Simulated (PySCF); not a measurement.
**Geometry relaxation, with input and output: C4H6O2**

- system: C4H6O2 (methacrylic acid), SMILES C=C(C)C(=O)O
- method: PBE0-D3(BJ)/ma-def2-SVP geometry optimisation, gas phase (PySCF 2.14.0)

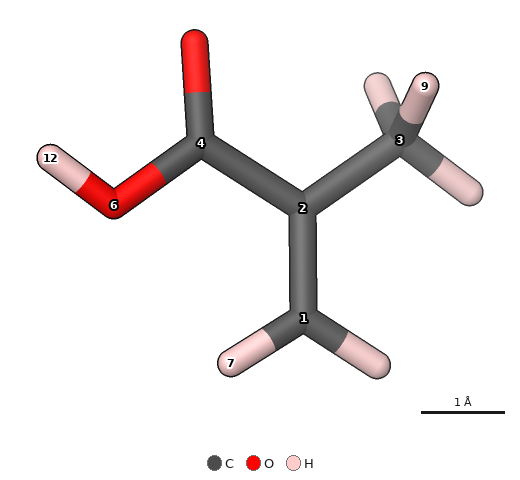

The input geometry (stick view, seen at a tilt; atoms are numbered from 1 in the order of the input). Bond lengths as drawn: C–C 1.33 to 1.49 Å, C–H 1.08 to 1.09 Å, C–O 1.21 to 1.34 Å and H–O 0.97 Å.

### Summary

```csv
quantity,value
outcome,converged
total energy,−305.934751 hartree
dipole moment,1.75 D
point group,C1
hardware,"1 CPU thread, shared host"
wall time,35 s
peak memory,0.51 GiB
```

### The input
```
{"job": {"xc": "PBE0", "basis": "ma-def2-SVP", "d3": "d3bj", "grid": 1, "kind": "geom"}, "charge": 0, "multiplicity": 1}
C     -0.860191     1.123064    -0.576492
C     -0.223431     0.039968    -0.142796
C     -0.702392    -1.360024    -0.356438
C      1.048059     0.150373     0.615467
O      1.671315    -0.790034     1.041647
O      1.467043     1.414170     0.794228
H     -0.478399     2.111775    -0.393123
H     -1.782791     1.048325    -1.127254
H     -0.932538    -1.820369     0.603285
H     -1.588081    -1.375014    -0.984565
H      0.084220    -1.954089    -0.817806
H      2.299579     1.410482     1.291791
```

The first line tells a small driver script what to run in PySCF; the rest is the geometry in Å.

Run as:
```bash
OMP_NUM_THREADS=1 python <driver script> task.json out
```

### What the program printed
```
step   0  E = -305.93360644  max force = 0.011606
step   1  E = -305.93470564  max force = 0.001965
step   2  E = -305.93473201  max force = 0.000535
step   3  E = -305.93473093  max force = 0.000609
step   4  E = -305.93473568  max force = 0.000469
step   5  E = -305.93474229  max force = 0.000464
step   6  E = -305.93475085  max force = 0.000424
optimisation converged
```

### Trajectory as extended XYZ (Å, eV, eV/Å), 7 frames, from step=0 to step=6
```
12
Properties=species:S:1:pos:R:3:forces:R:3 step=0 energy=-8324.87746
C    -0.8602    1.1231   -0.5765   -0.0001   0.1794  -0.0200
C    -0.2234    0.0400   -0.1428    0.1532  -0.5968   0.1180
C    -0.7024   -1.3600   -0.3564    0.1799   0.4534   0.0762
C     1.0481    0.1504    0.6155    0.3306   0.3320   0.1720
O     1.6713   -0.7900    1.0416   -0.0318  -0.2037   0.0077
O     1.4670    1.4142    0.7942   -0.0211   0.2311  -0.0199
H    -0.4784    2.1118   -0.3931    0.2431   0.5346   0.1183
H    -1.7828    1.0483   -1.1273   -0.5116  -0.1085  -0.3048
H    -0.9325   -1.8204    0.6033   -0.0888  -0.2698   0.3196
H    -1.5881   -1.3750   -0.9846   -0.3408  -0.0345  -0.2295
H     0.0842   -1.9541   -0.8178    0.2353  -0.3041  -0.1643
H     2.2996    1.4105    1.2918   -0.1480  -0.2131  -0.0733
12
Properties=species:S:1:pos:R:3:forces:R:3 step=1 energy=-8324.90737
C    -0.8327    1.1357   -0.6191   -0.0413   0.0288  -0.0370
C    -0.2130    0.0411   -0.1567    0.0347   0.0864   0.0358
C    -0.6892   -1.3569   -0.3782   -0.0251  -0.0839   0.0006
C     1.0308    0.1657    0.6541   -0.0771  -0.1011  -0.0067
O     1.6230   -0.7847    1.1086    0.0194   0.0577   0.0071
O     1.4439    1.4261    0.8543    0.0028  -0.0339  -0.0048
H    -0.4405    2.1361   -0.4250   -0.0113  -0.0212   0.0001
H    -1.7541    1.0527   -1.2036    0.0406   0.0056   0.0046
H    -0.9072   -1.8518    0.5819    0.0080   0.0109  -0.0311
H    -1.5955   -1.3714   -0.9991    0.0237   0.0028   0.0140
H     0.0892   -1.9641   -0.8660   -0.0159   0.0132   0.0020
H     2.2433    1.3663    1.3961    0.0415   0.0347   0.0154
12
Properties=species:S:1:pos:R:3:forces:R:3 step=2 energy=-8324.90809
C    -0.8201    1.1350   -0.6387    0.0044  -0.0030   0.0018
C    -0.2132    0.0418   -0.1547   -0.0197   0.0157   0.0029
C    -0.6850   -1.3586   -0.3853   -0.0153  -0.0200   0.0084
C     1.0102    0.1653    0.6855    0.0128   0.0056  -0.0066
O     1.5758   -0.7785    1.1841   -0.0088   0.0054  -0.0040
O     1.4460    1.4240    0.8515    0.0015  -0.0092  -0.0061
H    -0.4322    2.1359   -0.4380   -0.0107  -0.0237  -0.0058
H    -1.7257    1.0498   -1.2465    0.0275   0.0029   0.0049
H    -0.8956   -1.8626    0.5709    0.0021   0.0088  -0.0169
H    -1.5934   -1.3711   -1.0028    0.0165   0.0000   0.0089
H     0.0929   -1.9584   -0.8832   -0.0059   0.0128   0.0036
H     2.2385    1.3721    1.4049   -0.0043   0.0047   0.0089
12
Properties=species:S:1:pos:R:3:forces:R:3 step=3 energy=-8324.90806
C    -0.7966    1.1296   -0.6760    0.0138  -0.0150   0.0143
C    -0.2076    0.0402   -0.1625   -0.0181  -0.0175  -0.0033
C    -0.6739   -1.3624   -0.3957    0.0056   0.0223  -0.0019
C     0.9896    0.1696    0.7135    0.0053   0.0313   0.0168
O     1.5424   -0.7699    1.2333    0.0001  -0.0174  -0.0078
O     1.4134    1.4307    0.8915    0.0000   0.0142   0.0013
H    -0.4121    2.1308   -0.4739   -0.0027  -0.0007   0.0000
H    -1.6826    1.0409   -1.3100    0.0031  -0.0030  -0.0109
H    -0.8832   -1.8695    0.5582   -0.0036   0.0004   0.0053
H    -1.5802   -1.3769   -1.0151   -0.0006  -0.0030  -0.0051
H     0.1072   -1.9564   -0.8949    0.0042  -0.0006   0.0020
H     2.1815    1.3878    1.4794   -0.0072  -0.0110  -0.0108
12
Properties=species:S:1:pos:R:3:forces:R:3 step=4 energy=-8324.90819
C    -0.7851    1.1207   -0.7018    0.0023  -0.0082   0.0093
C    -0.2066    0.0377   -0.1644    0.0033  -0.0126  -0.0012
C    -0.6629   -1.3680   -0.3965    0.0115   0.0241  -0.0067
C     0.9747    0.1794    0.7315    0.0000   0.0101  -0.0013
O     1.5303   -0.7557    1.2565    0.0007  -0.0112   0.0042
O     1.3821    1.4446    0.9177   -0.0064   0.0111   0.0085
H    -0.4070    2.1240   -0.5003    0.0028   0.0135   0.0009
H    -1.6545    1.0249   -1.3568   -0.0102  -0.0059  -0.0120
H    -0.8800   -1.8726    0.5565   -0.0049  -0.0038   0.0126
H    -1.5616   -1.3897   -1.0261   -0.0073  -0.0031  -0.0093
H     0.1269   -1.9591   -0.8852    0.0076  -0.0062   0.0035
H     2.1416    1.4082    1.5169    0.0007  -0.0077  -0.0082
12
Properties=species:S:1:pos:R:3:forces:R:3 step=5 energy=-8324.90837
C    -0.7734    1.1059   -0.7370   -0.0090   0.0087  -0.0088
C    -0.2039    0.0344   -0.1690    0.0238  -0.0019   0.0020
C    -0.6392   -1.3774   -0.4007    0.0048   0.0044  -0.0042
C     0.9512    0.1965    0.7571   -0.0098  -0.0137  -0.0076
O     1.5120   -0.7305    1.2910    0.0033   0.0037   0.0088
O     1.3293    1.4685    0.9580   -0.0085  -0.0039   0.0065
H    -0.4098    2.1143   -0.5356    0.0031   0.0186   0.0028
H    -1.6183    0.9954   -1.4212   -0.0143  -0.0058  -0.0044
H    -0.8787   -1.8753    0.5507   -0.0034  -0.0041   0.0079
H    -1.5195   -1.4144   -1.0553   -0.0053  -0.0014  -0.0093
H     0.1701   -1.9648   -0.8610    0.0077  -0.0071   0.0051
H     2.0779    1.4418    1.5710    0.0077   0.0026   0.0012
12
Properties=species:S:1:pos:R:3:forces:R:3 step=6 energy=-8324.90860
C    -0.7743    1.1002   -0.7461   -0.0111   0.0117  -0.0124
C    -0.2028    0.0334   -0.1709    0.0198   0.0075   0.0005
C    -0.6267   -1.3814   -0.4038   -0.0033  -0.0114   0.0005
C     0.9430    0.2038    0.7651   -0.0057  -0.0218  -0.0083
O     1.5068   -0.7198    1.3020    0.0010   0.0119   0.0063
O     1.3096    1.4783    0.9708   -0.0054  -0.0073   0.0038
H    -0.4198    2.1120   -0.5433    0.0002   0.0073   0.0016
H    -1.6121    0.9820   -1.4382   -0.0050  -0.0019   0.0029
H    -0.8798   -1.8759    0.5462   -0.0016  -0.0010  -0.0016
H    -1.4961   -1.4263   -1.0727    0.0021   0.0001  -0.0044
H     0.1934   -1.9672   -0.8470    0.0035  -0.0025   0.0050
H     2.0566    1.4553    1.5859    0.0054   0.0074   0.0061
```

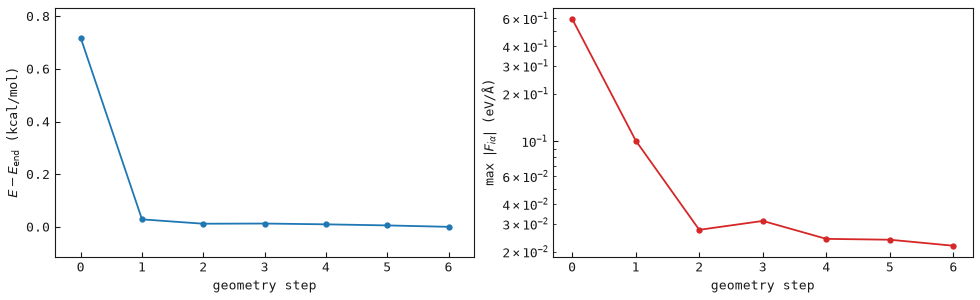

Progress of the relaxation, step by step (steps are counted from 0).

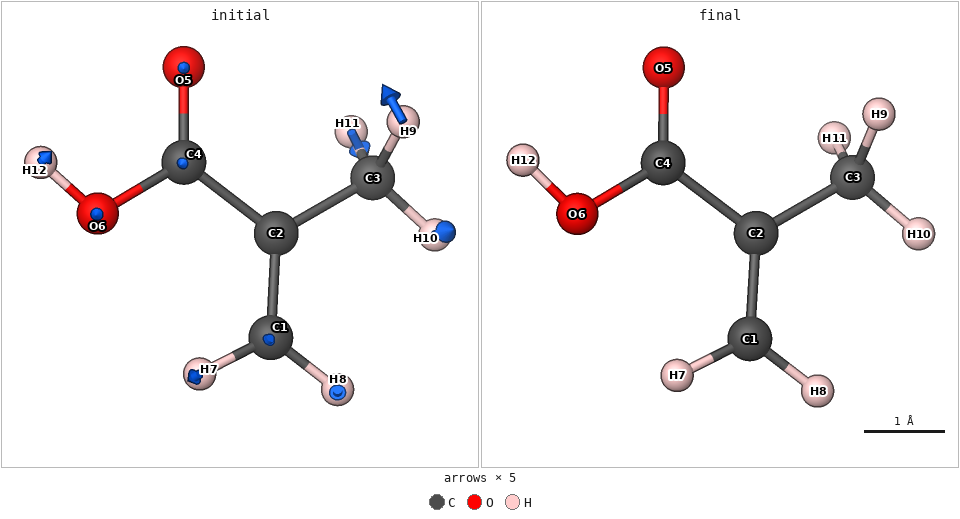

Before (left) and after (right) the relaxation, at one scale (ball-and-stick view, seen at a tilt). The blue arrows give the displacements, magnified 5 times. The largest moves after the best rigid fit, 0.12 Å, are those of H9 and H10. Largest moves by element: H 0.12 Å, O 0.03 Å, C 0.03 Å. Among the contacts that change: C1–H7 1.076 → 1.091 Å, C3–H10 1.086 → 1.098 Å, C1–C2 1.329 → 1.340 Å, C2–C4 1.485 → 1.489 Å. Among the angles that change: C4–O6–H12 109.4° → 106.6°. The energy falls by 0.72 kcal/mol in 6 geometry steps. The largest force component goes from 0.6 to 0.022 eV/Å. (Atoms are counted from 1 in the order of the input.)

Hardware used: one thread of Arm Neoverse V2. The machine was shared with other jobs.
